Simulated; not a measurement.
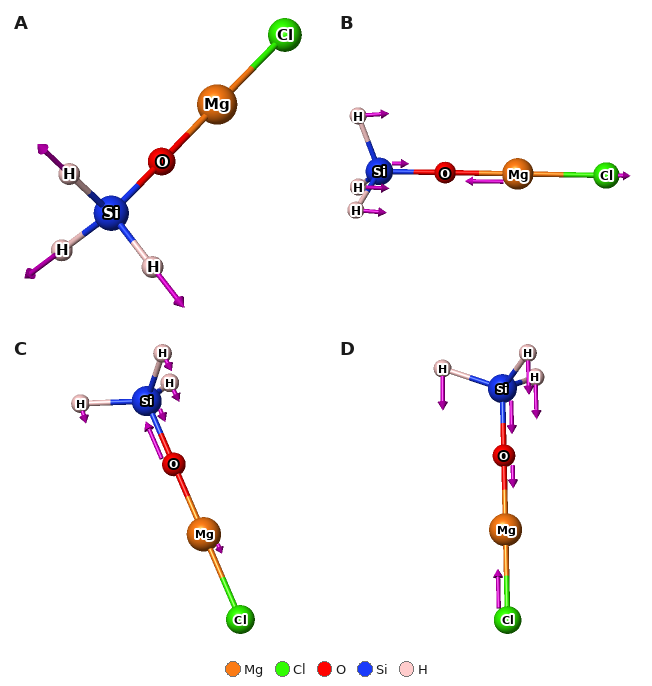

4 normal modes of one molecule or complex, as arrows. Harmonic vibrations computed with RKS PBE0-D4/def2-TZVP at a stationary point of the same level.

### Match the panels to the wavenumbers 319 cm⁻¹, 636 cm⁻¹, 1105 cm⁻¹, 2199 cm⁻¹.

A: 2199 cm⁻¹, in-phase stretching of 3 Si–H bonds
B: 636 cm⁻¹
C: 1105 cm⁻¹
D: 319 cm⁻¹

Time and hardware: the PBE0-D4/def2-TZVP vibrational analysis behind this (7 atoms in its input) took 50 s of wall time on 4 threads of Arm Neoverse V1. The host was shared, so the time is rough. The program was a development build.
